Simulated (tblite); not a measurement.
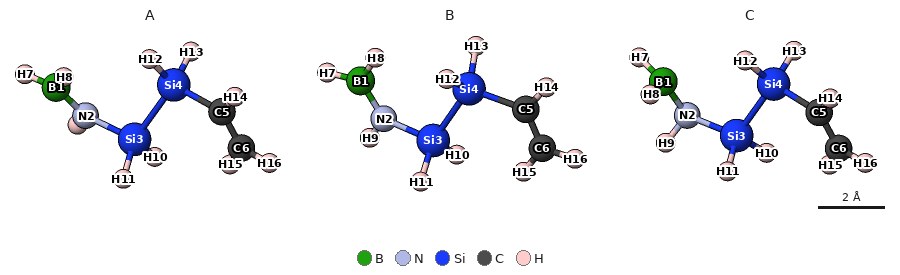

3 geometries from one relaxation of C2H10BNSi2, in shuffled order. A ball-and-stick model, seen at a tilt.

All numbers below come from tblite 0.8.0, GFN2-xTB geometry optimisation, gas phase. 

Put them in the order of the run, from the start to the converged end.

Answer. C, A, B. They are steps 0, 36, 174, at +159.7 kJ/mol, +4.30 kJ/mol relative to the last. H8 moves most after the best rigid fit: 1.43 Å. By element the largest moves are H 1.43 Å, Si 0.38 Å, N 0.30 Å, B 0.28 Å, C 0.24 Å. Among the contacts that change: B1–N2 1.535 → 1.390 Å, Si3–Si4 2.227 → 2.308 Å, Si4–C5 1.846 → 1.889 Å, N2–H9 1.052 → 1.010 Å. Among the angles between lasting bonds that change: B1–N2–Si3 112.9° → 130.9°, B1–N2–H9 104.9° → 115.9°, Si4–Si3–H11 106.2° → 115.4°. Among other motions, groups turn about Si4–C5 by about 35°. After 174 geometry steps the energy has fallen by 159.7 kJ/mol.

Cost: the GFN2-xTB geometry optimisation behind this (16 atoms in its input) took 0.93 s on one thread of Arm Neoverse V2, with a peak memory of 0.18 GiB. The host was shared, so the time is rough.
